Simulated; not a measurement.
# BP (rocksalt type): the dielectric function from several functionals

Aim: the dielectric function of BP (rocksalt type) in the independent-particle picture, and how it depends on the functional. Plan: optics with PBE on 8×8×8; optics with r2SCAN on 8×8×8.

Program: an electronic-structure code. Level of theory: plane waves, PAW; no local fields, no excitons. These are calculated values, not measurements.

### Step 1. The structure to begin with

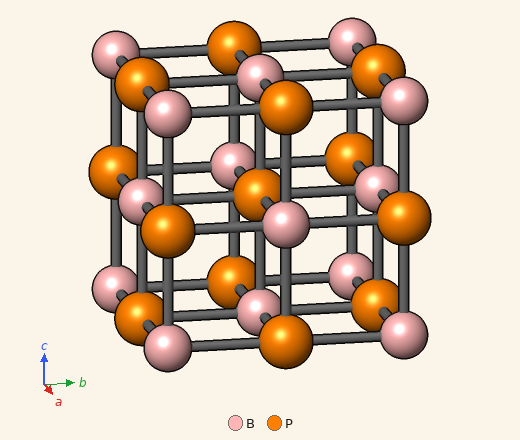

Start, viewed slightly off an axis; boron pink, phosphorus orange. Atoms on the faces are drawn again on the opposite ones. The cell drawn here is the conventional one.

As a file:

```
B P
1.0
     0.00000    2.15542    2.15542
     2.15542    0.00000    2.15542
     2.15542    2.15542    0.00000
B P
1 1
Direct
  0.00000 0.00000 0.00000
  0.50000 0.50000 0.50000
```

Cell and atoms come from an earlier r2SCAN relaxation.

### Step 2. Optics, PBE

The input, input.yaml:

```yaml
crystal:
  lattice:
    - [0.0, 2.1554244777, 2.1554244777]
    - [2.1554244777, 0.0, 2.1554244777]
    - [2.1554244777, 2.1554244777, 0.0]
  atoms:
    - { symbol: B, position: [0.0, 0.0, 0.0] }
    - { symbol: P, position: [0.5, 0.5, 0.5] }
kpoints:
  mp_grid: { grid: [8, 8, 8] }
hamiltonian:
  xc: pbe
scf:
  occupations: { method: fermi_dirac, width: 0.02 }
output:
  optics:
    e_range: [0, 12]
    de: 0.05
    sigma: 0.1
    bands: { spectra_wanted_up_to: 12 }
  write_density: true
  write_potential: true
  elf: true
  volumetric_format: npy
```

On the command line:

```bash
$ dft run input.yaml --threads 4 --pin off --max-ram 3686MiB --backend cpu --events-out ev --progress --plain --runs-dir out
```

Output:

```text
Warning: RAYON_NUM_THREADS=4 ignored (pool sized by the plan → 4); use --threads N
Engine: dft, aarch64-unknown-linux-gnu
Pseudopotentials: kind: paw
Pseudopotential: B, paw, valence charge 3, recommended cutoff 420 eV (normal), B.paw
Pseudopotential: P, paw, valence charge 5, recommended cutoff 420 eV (normal), P.paw
Functional definition: PBE
  parameter kappa = 0.804
  parameter beta = 0.06672455060314922
  exchange = pbe_x(kappa = kappa, mu = beta*pi^2/3)
  correlation = pbe_c(beta = beta)
Crystal: 2 atoms, lattice volume = 20.028 Å³
Basis set: ecut = 420 eV, 387 PW (Γ)
Bands: 8, of which v1, the nominal top of the filled ones, is band 4 counted from 1 (3 counted from 0)
Symmetry: 48 space group operations
Space group: Fm-3m (ITA 225), of the structure as read, at distance tolerance 2.7e-5 Å
k-points: 29 of 512
Non-local potential: B, projectors of the file, l = 0: 2, l = 1: 2, l = 2: 1
Non-local potential: P, projectors of the file, l = 0: 2, l = 1: 2, l = 2: 2
PAW form: soft (Blöchl's): semilocal exchange-correlation on the pseudo side does not see the compensation charge
PAW one-centre angular grid: B, 110 points (default); XC on 64 Gauss nodes
PAW one-centre angular grid: P, 110 points (default); XC on 64 Gauss nodes
Initial density: superposition of atomic densities (neutral atoms: chi_scale 0, normalization atom), corrected by the library's trained network
Initial wavefunctions: pseudopotential atomic-orbital guess
Functional: x = pbe(κ = 0.804, μ = 0.2195149727645171), c = pbe(β = 0.06672455060314922)
SCF iter   1: F=—  HF=-910.286318 eV  |F-HF|=—  |Δ(HF+E_count)|=         —  Δρ=1.91e-3  dr2=3.75e-4  ethr=1.77e-3  ⟨swp⟩=6.0  Hψ=1932  notcnv=0
preconditioner: auto → none  [metal: Δε(μ)=0.026 eV  Ē_g=12.831 eV  σ=0.020 eV  W_gap=0.31  n_scr=0 (ndim 8)  ℏωp=23.5 eV  f_vac=0.000  D(μ)=2.98/eV (n_scr^D=58)]
SCF iter   2: F=—  HF=-910.286510 eV  |F-HF|=—  |Δ(HF+E_count)|=   1.92e-4  Δρ=1.28e-3  dr2=2.80e-4  ethr=4.69e-6  ⟨swp⟩=2.2  Hψ=646  notcnv=0  defer=2
SCF iter   3: F=—  HF=-910.286494 eV  |F-HF|=—  |Δ(HF+E_count)|=   1.59e-5  Δρ=6.65e-4  dr2=3.52e-5  ethr=3.50e-6  ⟨swp⟩=1.8  Hψ=287  notcnv=0  defer=2
SCF iter   4: F=—  HF=-910.286555 eV  |F-HF|=—  |Δ(HF+E_count)|=   6.10e-5  Δρ=2.43e-4  dr2=1.58e-5  ethr=4.40e-7  ⟨swp⟩=2.0  Hψ=343  notcnv=0  defer=2
SCF iter   5: F=—  HF=-910.286550 eV  |F-HF|=—  |Δ(HF+E_count)|=   4.63e-6  Δρ=8.27e-5  dr2=1.83e-6  ethr=1.98e-7  ⟨swp⟩=1.4  Hψ=250  notcnv=0  defer=2
SCF iter   6: F=—  HF=-910.286551 eV  |F-HF|=—  |Δ(HF+E_count)|=   9.04e-7  Δρ=1.06e-5  dr2=3.00e-8  ethr=2.29e-8  ⟨swp⟩=2.0  Hψ=325  notcnv=0  defer=2
SCF iter   7: F=—  HF=-910.286551 eV  |F-HF|=—  |Δ(HF+E_count)|=   2.37e-7  Δρ=1.51e-6  dr2=6.11e-10  ethr=3.75e-10  ⟨swp⟩=2.1  Hψ=329  notcnv=0  defer=2
SCF iter   8: F=—  HF=-910.286551 eV  |F-HF|=—  |Δ(HF+E_count)|=  1.72e-10  Δρ=3.27e-7  dr2=2.86e-11  ethr=7.63e-12  ⟨swp⟩=2.0  Hψ=326  notcnv=0  defer=2
SCF iter   9: F=-910.286551 eV  HF=-910.286551 eV  |F-HF|=3.41e-13  |Δ(HF+E_count)|=  8.64e-12  Δρ=3.61e-8  dr2=3.47e-13  ethr=1.00e-12  ⟨swp⟩=2.3  Hψ=495  notcnv=0
SCF 1 converged in 9 iterations: F = -910.286551 eV  dr2 = 3.47e-13
NSCF: frozen V_eff on 29 k-points
Optics k sum: 0 of 29 k-points
[...]
NSCF: frozen V_eff on 29 k-points
Optics k sum: 0 of 29 k-points
[...]
output.optics: what the bands over the 15 summed would add to eps1, eps2 and the energy-loss function is held between a lower and an upper bound (4 Lanczos steps). eps1, eps2 and their loss function (loss_summed_bands) are given on every row as the summed bands alone make them. Along an axis, on a row where the two bounds hold the loss function to about 1 % of the greater of itself and 0.5 % of |1/eps|, its cell (loss_completed) is given, with the completed eps1 and eps2 that it is formed of (a cell that is left empty reads nan in the table and null in the record). The two bounds hold it so along every axis on all 240 rows up to 12.000 eV. The run works to bound the rows up to 12.000 eV and no higher ones: a peak of the loss function over that energy may be left empty with no warning. To have the run work for it, set output.optics.bands.spectra_wanted_up_to to a higher energy. To bound the rows up to 12.000 eV, whichever of them the table shows (the first pass's bands fell short of that, or broke a premise of the two bounds), the run solved the spectra's band pass at 13 and 15 bands: the last count reaches them. perfect_screening_sum, loss_f_sum_n_eff and, beside carriers, perfect_screening_limit are those of loss_summed_bands: over the bounded function the two sums would run over rows that are not all bounded, and lack what the bands left out lay past the top of the energy grid. Bounded is said of the bands left out alone, which are those that the basis at basis.ecutwfc holds: it says nothing of that cutoff, of the k-point mesh, of what the sum inside its cells errs by (eps2_relative_error), of the factors of all_electron_strengths, nor of how far the SCF is converged. The bands left out are taken at the k-points, and what their mean over the points' cells stands off that by is in neither bound: the run's estimate of it, which the test of a row counts in, is 0.02 % of |eps| at the most among the values given; where the mean stood off by over 0.5 % the points' spread read 0.1 to 3 times that
SCF converged after 9 iterations
Free energy (F): -910.286551 eV
Harris-Foulkes:  -910.286551 eV  (|F-HF|=3.41e-13)
Internal energy: -910.283055 eV  (E = F + TS)
E sigma→0 (E₀):  -910.284803 eV
Entropy (-TS):   -0.003496 eV (-1.748 meV/atom)
Fermi energy:    11.830293 eV
--- Per-component energies (eV) ---
  E_band       = 41.514110
  E_kinetic    = 119.368736
  E_local      = -22.626107  (includes V_loc(G=0)·N_el)
  E_nonlocal   = 45.081723
  E_hartree    = 4.873537
  E_xc         = -94.400776
  E_vxc        = -100.121266  (∫ρ·V_xc dr)
  E_paw        = -647.625243  (= ΣΔE_a)
  E_vpaw       = -9.936050  (= ΣTr[D̂ρ^β])
  E_aug_tail   = 0.000001  (compensation charges beyond the density's cutoff)
  E_ewald      = -314.954925
  E_smearing   = -0.003496  (= −TS)
  E_closure    = 0.000000  (closes the sum)
  Σ components = -910.286551   (vs F -910.286551, Δ=0.00e0)
--- Band table (eV; the first three rows and the last of 29) ---
  k-point 0: bands = ["-5.0462", "11.9378", "11.9378", "11.9378", "18.5340", "19.7883", "19.7883", "19.7883"]
  k-point 1: bands = ["-4.7125", "10.0567", "11.8472", "11.8472", "18.5405", "18.6064", "18.6064", "20.2177"]
  k-point 2: bands = ["-3.7199", "6.6764", "11.7771", "11.7771", "16.1510", "16.1510", "17.7891", "19.7254"]
  k-point 28: bands = ["2.0480", "4.4673", "4.5551", "4.5551", "15.5056", "16.6112", "21.2312", "21.2312"]
```

Wall time 15 s (4 threads of Arm Neoverse N1, shared host); peak memory 0.58 GiB.

From the head of optics.tsv:

```
# eps2_relative_error = 0.0026
# drude_weight_relative_error = 0.0500
# drude_damping_ev = 0e0
# drude_plasma_energy_squared_ev2(xx yy zz xy xz yz) = 141.272554 141.272554 141.272554 0.000000 -0.000000 0.000000
# drude_plasma_energy_ev(xx yy zz) = 11.885813 11.885813 11.885813
# f_sum_n_eff(xx yy zz) = 6.987554 6.987554 6.987554 of n_electrons = 8.000000
# n_bands = 15
# n_bands_set_by = photon_energy
# valid_up_to_ev = 21.300146
```

The dielectric function from optics.tsv (isotropic), one row in 8 (narrow peaks fall between the rows):

```csv
E (eV),ε₂ xx,ε₁ xx
0.05,25.84,-56366.00
0.45,61.44,-684.67
0.85,27.47,-182.48
1.25,20.53,-73.54
1.65,20.56,-34.11
2.05,22.45,-15.92
2.45,29.54,-4.58
2.85,45.42,-14.32
3.25,23.61,-31.12
3.65,12.93,-23.51
4.05,8.19,-17.80
4.45,5.51,-12.93
4.85,7.23,-7.63
5.25,8.09,-9.82
5.65,4.60,-9.65
6.05,3.74,-6.80
6.45,2.73,-5.38
6.85,3.02,-2.44
7.25,4.99,-2.42
7.65,5.86,-3.16
8.05,5.39,-4.20
8.45,4.59,-4.38
8.85,3.91,-4.32
9.25,3.35,-4.14
9.65,2.90,-3.88
10.05,2.54,-3.64
10.45,2.22,-3.39
10.85,1.94,-3.15
11.25,1.72,-2.92
11.65,1.52,-2.70
```

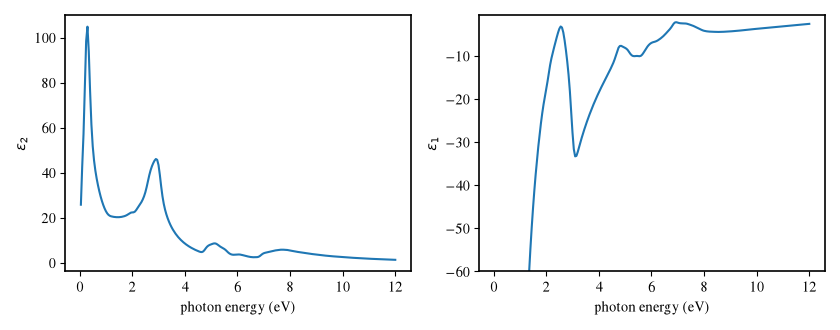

Imaginary (left) and real part (right) of the dielectric function. The free carriers drive ε₁ far below the frame at low energy.

Tallest peaks of ε₂: 104.9 at 0.30 eV, 46.1 at 2.90 eV.

### Step 3. Optics, r2SCAN

input.yaml, as its differences from that of step 2:

```diff
@@ -11,3 +11,3 @@
 hamiltonian:
-  xc: pbe
+  xc: r2scan
 scf:
```

On the command line:

```bash
$ dft run input.yaml --threads 4 --pin off --max-ram 3686MiB --backend cpu --events-out ev --progress --plain --runs-dir out
```

Output:

```text
Warning: RAYON_NUM_THREADS=4 ignored (pool sized by the plan → 4); use --threads N
[... 2 set-up lines as earlier in the session ...]
Pseudopotential: B, paw, valence charge 3, recommended cutoff 500 eV (meta_gga), B.paw
Pseudopotential: P, paw, valence charge 5, recommended cutoff 500 eV (meta_gga), P.paw
Functional definition: r2SCAN
  parameter k0 = 0.174
  parameter k1 = 0.065
  parameter a1 = 4.9479
  exchange = r2scan_x(k0 = k0, k1 = k1, a1 = a1)
  correlation = r2scan_c
Crystal: 2 atoms, lattice volume = 20.028 Å³
Basis set: ecut = 500 eV, 531 PW (Γ), exchange–correlation on 96×96×96 points (64 copies of the dense FFT grid, shifted against one another)
Bands: 8, of which v1, the nominal top of the filled ones, is band 4 counted from 1 (3 counted from 0)
[... 2 set-up lines as earlier in the session ...]
k-points: 29 of 512
[... 3 set-up lines as earlier in the session ...]
PAW frozen core: B, regenerated for the run's functional (the file was generated under x = pbe(κ = 0.804, μ = 0.2195149727645171), c = pbe(β = 0.06672455060314922))
PAW frozen core: P, regenerated for the run's functional (the file was generated under x = pbe(κ = 0.804, μ = 0.2195149727645171), c = pbe(β = 0.06672455060314922))
PAW one-centre angular grid: B, 302 points (default); XC on 160 Gauss nodes
PAW one-centre angular grid: P, 302 points (default); XC on 160 Gauss nodes
[... 2 set-up lines as earlier in the session ...]
Functional: x = r2scan, c = r2scan; τ floored in thin density (d = 2e-4 eV/Å³)
SCF iter   1: F=—  HF=-914.178454 eV  |F-HF|=—  |Δ(HF+E_count)|=         —  Δρ=4.13e-3  dr2=2.12e-3  dr2_τ=7.69e-2  ethr=1.77e-3  ⟨swp⟩=6.3  Hψ=2058  notcnv=0
preconditioner: auto → none  [metal: Δε(μ)=0.030 eV  Ē_g=13.684 eV  σ=0.020 eV  W_gap=0.36  n_scr=0 (ndim 8)  ℏωp=23.5 eV  f_vac=0.000  D(μ)=2.76/eV (n_scr^D=50)]
SCF iter   2: F=—  HF=-914.233186 eV  |F-HF|=—  |Δ(HF+E_count)|=   5.47e-2  Δρ=2.76e-3  dr2=6.95e-4  dr2_τ=5.30e-5  ethr=2.65e-5  ⟨swp⟩=2.6  Hψ=714  notcnv=0  defer=4
SCF iter   3: F=—  HF=-914.233688 eV  |F-HF|=—  |Δ(HF+E_count)|=   5.01e-4  Δρ=8.71e-4  dr2=8.19e-5  dr2_τ=5.16e-6  ethr=8.69e-6  ⟨swp⟩=3.0  Hψ=447  notcnv=0  defer=4
SCF iter   4: F=—  HF=-914.233731 eV  |F-HF|=—  |Δ(HF+E_count)|=   4.31e-5  Δρ=1.64e-4  dr2=6.29e-6  dr2_τ=3.84e-7  ethr=1.02e-6  ⟨swp⟩=2.2  Hψ=340  notcnv=0  defer=4
SCF iter   5: F=—  HF=-914.233729 eV  |F-HF|=—  |Δ(HF+E_count)|=   1.50e-6  Δρ=1.83e-5  dr2=4.10e-8  dr2_τ=1.80e-9  ethr=7.87e-8  ⟨swp⟩=2.2  Hψ=330  notcnv=0  defer=4
SCF iter   6: F=—  HF=-914.233729 eV  |F-HF|=—  |Δ(HF+E_count)|=   6.60e-7  Δρ=1.60e-6  dr2=2.86e-10  dr2_τ=2.07e-11  ethr=5.12e-10  ⟨swp⟩=2.0  Hψ=345  notcnv=0  defer=4
SCF iter   7: F=—  HF=-914.233729 eV  |F-HF|=—  |Δ(HF+E_count)|=  8.70e-10  Δρ=4.73e-7  dr2=2.77e-11  dr2_τ=1.50e-12  ethr=3.57e-12  ⟨swp⟩=2.0  Hψ=345  notcnv=0  defer=4
SCF iter   8: F=-914.233729 eV  HF=-914.233729 eV  |F-HF|=1.48e-12  |Δ(HF+E_count)|=  6.05e-11  Δρ=1.05e-7  dr2=1.33e-12  dr2_τ=6.47e-14  ethr=1.00e-12  ⟨swp⟩=2.5  Hψ=517  notcnv=0
SCF 1 converged in 8 iterations: F = -914.233729 eV  dr2 = 1.33e-12
NSCF: frozen V_eff on 29 k-points
Optics k sum: 0 of 29 k-points
[...]
NSCF: frozen V_eff on 29 k-points
Optics k sum: 0 of 29 k-points
[...]
output.optics: what the bands over the 15 summed would add to eps1, eps2 and the energy-loss function is held between a lower and an upper bound (4 Lanczos steps). eps1, eps2 and their loss function (loss_summed_bands) are given on every row as the summed bands alone make them. Along an axis, on a row where the two bounds hold the loss function to about 1 % of the greater of itself and 0.5 % of |1/eps|, its cell (loss_completed) is given, with the completed eps1 and eps2 that it is formed of (a cell that is left empty reads nan in the table and null in the record). The two bounds hold it so along every axis on all 240 rows up to 12.000 eV. The run works to bound the rows up to 12.000 eV and no higher ones: a peak of the loss function over that energy may be left empty with no warning. To have the run work for it, set output.optics.bands.spectra_wanted_up_to to a higher energy. To bound the rows up to 12.000 eV, whichever of them the table shows (the first pass's bands fell short of that, or broke a premise of the two bounds), the run solved the spectra's band pass at 13 and 15 bands: the last count reaches them. perfect_screening_sum, loss_f_sum_n_eff and, beside carriers, perfect_screening_limit are those of loss_summed_bands: over the bounded function the two sums would run over rows that are not all bounded, and lack what the bands left out lay past the top of the energy grid. Bounded is said of the bands left out alone, which are those that the basis at basis.ecutwfc holds: it says nothing of that cutoff, of the k-point mesh, of what the sum inside its cells errs by (eps2_relative_error), of the factors of all_electron_strengths, nor of how far the SCF is converged. The bands left out are taken at the k-points, and what their mean over the points' cells stands off that by is in neither bound: the run's estimate of it, which the test of a row counts in, is 0.02 % of |eps| at the most among the values given; where the mean stood off by over 0.5 % the points' spread read 0.1 to 3 times that
SCF converged after 8 iterations
Free energy (F): -914.233729 eV
Harris-Foulkes:  -914.233729 eV  (|F-HF|=1.48e-12)
Internal energy: -914.230151 eV  (E = F + TS)
E sigma→0 (E₀):  -914.231940 eV
Entropy (-TS):   -0.003577 eV (-1.789 meV/atom)
Fermi energy:    11.868575 eV
--- Per-component energies (eV) ---
  E_band       = 38.645136
  E_kinetic    = 119.182607
  E_local      = -21.552782  (includes V_loc(G=0)·N_el)
  E_nonlocal   = 44.155869
  E_hartree    = 4.864219
  E_xc         = -90.323241
  E_vxc        = -107.662004  (∫ρ·V_xc dr)
  E_paw        = -655.492614  (= ΣΔE_a)
  E_vpaw       = -10.376326  (= ΣTr[D̂ρ^β])
  E_aug_tail   = -0.000001  (compensation charges beyond the density's cutoff)
  E_vtau       = 5.169337  (kinetic-family band-sum trace: ∫τ·v_τ [+ j·A + Jᵃ·Aᵃ] dr)
  E_ewald      = -314.954925
  E_core_change = -0.109284  (= ΣΔE_core)
  E_smearing   = -0.003577  (= −TS)
  E_closure    = -0.000000  (closes the sum)
  Σ components = -914.233729   (vs F -914.233729, Δ=0.00e0)
--- Band table (eV; the first three rows and the last of 29) ---
  k-point 0: bands = ["-5.9693", "11.9660", "11.9660", "11.9660", "19.1307", "20.1835", "20.1835", "20.1835"]
  k-point 1: bands = ["-5.6162", "9.9649", "11.8673", "11.8673", "19.0480", "19.0480", "19.1049", "20.8751"]
  k-point 2: bands = ["-4.5655", "6.3850", "11.7889", "11.7889", "16.4190", "16.4190", "18.3600", "20.3312"]
  k-point 28: bands = ["1.5733", "3.9231", "4.2065", "4.2065", "15.8388", "16.8608", "21.9064", "21.9064"]
```

Wall time 17 s (4 threads of Arm Neoverse N1, shared host); peak memory 0.63 GiB.

optics.tsv begins:

```
# eps2_relative_error = 0.0025
# drude_weight_relative_error = 0.0500
# drude_damping_ev = 0e0
# drude_plasma_energy_squared_ev2(xx yy zz xy xz yz) = 149.347675 149.347675 149.347675 -0.000000 0.000000 -0.000000
# drude_plasma_energy_ev(xx yy zz) = 12.220789 12.220789 12.220789
# f_sum_n_eff(xx yy zz) = 7.391708 7.391708 7.391708 of n_electrons = 8.000000
# n_bands = 15
# n_bands_set_by = photon_energy
# valid_up_to_ev = 23.104323
```

The dielectric function from optics.tsv (isotropic), one row in 15 (narrow peaks fall between the rows):

```csv
E (eV),ε₂ xx,ε₁ xx
0.05,20.62,-59610.00
0.80,28.89,-220.87
1.55,18.60,-46.54
2.30,20.51,-11.75
3.05,39.99,-9.19
3.80,14.33,-23.47
4.55,6.38,-14.42
5.30,6.30,-6.54
6.05,5.13,-8.92
6.80,2.85,-5.54
7.55,3.52,-1.30
8.30,5.77,-3.26
9.05,4.30,-3.98
9.80,3.26,-3.81
10.55,2.53,-3.41
11.30,2.00,-3.02
```

Tallest peaks of ε₂: 98.8 at 0.30 eV, 19.9 at 2.15 eV, 42.3 at 3.20 eV.

### Step 4. The levels side by side

| level | mesh | tallest peak of ε₂ | time |
| --- | --- | --- | --- |
| PBE | 8×8×8 | 104.9 at 0.30 eV | 15 s |
| r2SCAN | 8×8×8 | 98.8 at 0.30 eV | 17 s |

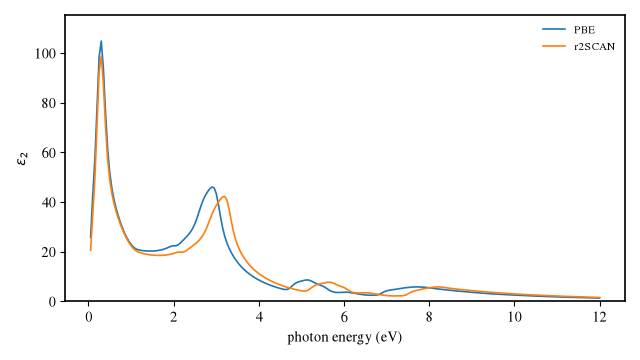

ε₂ by level.

### Step 5. What came out

| quantity | value |
| --- | --- |
| tallest peak of ε₂, PBE | 104.9 at 0.30 eV |
| tallest peak of ε₂, r2SCAN | 98.8 at 0.30 eV |

**Reading.** The bands overlap (by 4.1 to 4.4 eV on the mesh), so no ε∞ is quoted there; free carriers add a Drude term, which without damping shows in ε₁ alone. For such bands the peaks and the Drude weight on a 8×8×8 mesh aren't converged.
